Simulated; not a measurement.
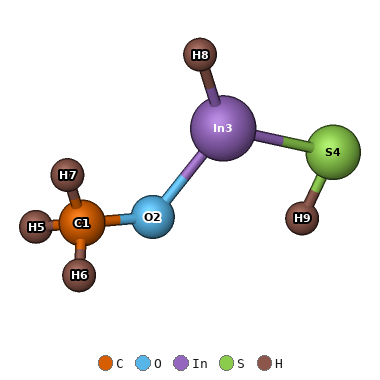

The system is CH5InOS, SMILES C[O][InH][SH]; the picture shows the reference structure. The first coordinate is: umbrella angle at In3 (between each of its bonds and their common axis; 90 is planar); the second: change of the bonds In3–O2, In3–S4, In3–H8, all alike. Nothing is relaxed (all other coordinates rigid). The scan uses an 11 × 11 grid. Points are written as (first, second). Energies: eV, counted from the lowest grid point. These are results of an electronic-structure code, RKS PBE-D4/def2-SVP, not measurements.

Its coordinates:

```xyz
9

C    -0.0954    1.6415    0.0273
O    -0.4017    0.3136    0.3777
In    0.5190   -1.2899   -0.4526
S    -0.4551   -3.2431    0.5707
H    -0.9992    2.1653   -0.3672
H     0.2484    2.2171    0.9203
H     0.7022    1.7509   -0.7499
H     1.7475   -1.1111   -1.6512
H    -1.2656   -2.4444    1.3249
```

Range: umbrella angle at In3 (between each of its bonds and their common axis; 90 is planar) from 66.0 to 114.0°; change of the bonds In3–O2, In3–S4, In3–H8, all alike from −0.226 to 0.349 Å.

What landscape does the calculation give?

Answer. The lowest grid point is at (90.0°, 0.004 Å). It is the only kind of minimum in the scanned range. The highest grid point, (66.0°, −0.226 Å), lies 2.57 eV above the lowest. Round the minimum the two coordinates are nearly uncoupled.

```csv
"second ↓, first →",66.0,70.8,75.6,80.4,85.2,90.0,94.8,99.6,104.4,109.2,114.0
0.349,1.84,1.68,1.57,1.48,1.43,1.42,1.43,1.48,1.57,1.68,1.84
0.292,1.55,1.38,1.24,1.15,1.10,1.08,1.10,1.15,1.24,1.38,1.55
0.234,1.28,1.09,0.94,0.84,0.78,0.76,0.78,0.84,0.94,1.09,1.28
0.177,1.05,0.84,0.68,0.56,0.50,0.47,0.50,0.56,0.68,0.84,1.05
0.119,0.87,0.64,0.46,0.34,0.26,0.23,0.26,0.34,0.46,0.64,0.87
0.062,0.77,0.52,0.32,0.18,0.10,0.07,0.10,0.18,0.32,0.52,0.77
0.004,0.77,0.49,0.28,0.12,0.03,0.00,0.03,0.12,0.28,0.49,0.77
−0.053,0.91,0.60,0.36,0.19,0.09,0.06,0.09,0.19,0.36,0.60,0.91
−0.111,1.22,0.88,0.62,0.44,0.33,0.29,0.33,0.44,0.62,0.88,1.22
−0.168,1.74,1.38,1.10,0.90,0.78,0.74,0.78,0.90,1.10,1.38,1.74
−0.226,2.57,2.17,1.86,1.64,1.51,1.47,1.51,1.64,1.86,2.17,2.57
```

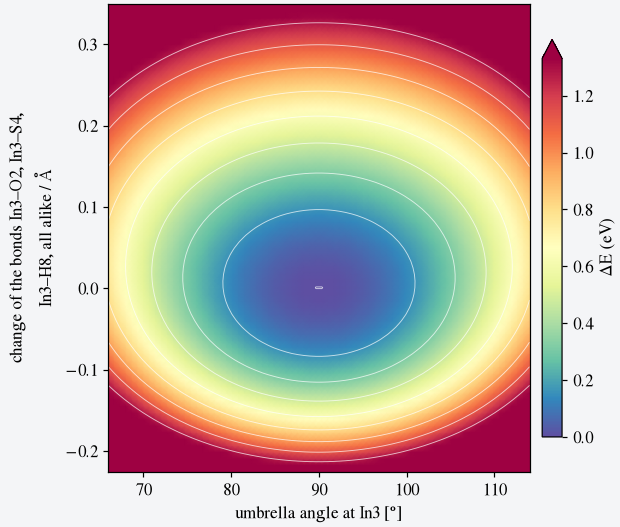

The picture shows a smooth colour map with a few white contour lines, one colour for all values above the top of the scale. Between grid points the surface is interpolated.

Each point was launched as `dft run input.yaml --threads 1 --pin off --max-ram 2560MiB --backend cpu --events-out ev --progress --plain --runs-dir out`. Time for the 121 points that were run: 14 min on 1 thread of Arm Neoverse V1, on a shared host.
